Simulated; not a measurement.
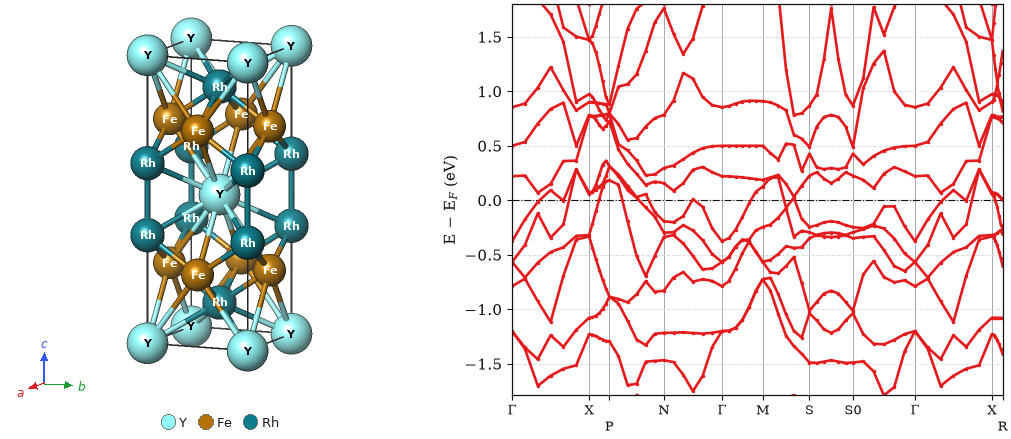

Band structure, beside the structure. Energies are counted from the Fermi level. The path runs straight from each named point to the next. The path has few k points, so lines between them are rough.

System: YFe₂Rh₂, space group I4/mmm, 5 atoms in the cell.

DFT with PBE, PAW plane waves, no spin polarisation, 10×10×10 k mesh.

### Is there a gap at the Fermi level?

A metal: bands cross the Fermi level along this path.

The run has no spin polarisation, so a magnetic state may lie lower. The structure was built from a prototype or by substitution, so it need not be a known phase. The atoms aren't at rest in this cell (largest force 2.9 eV/Å), so the relaxed material can differ. The cell is at 35 GPa in this functional.

Time and hardware: the run behind this (5 atoms in its input) needed 71 s (wall time) on one thread (processor not recorded). The program was a development build.
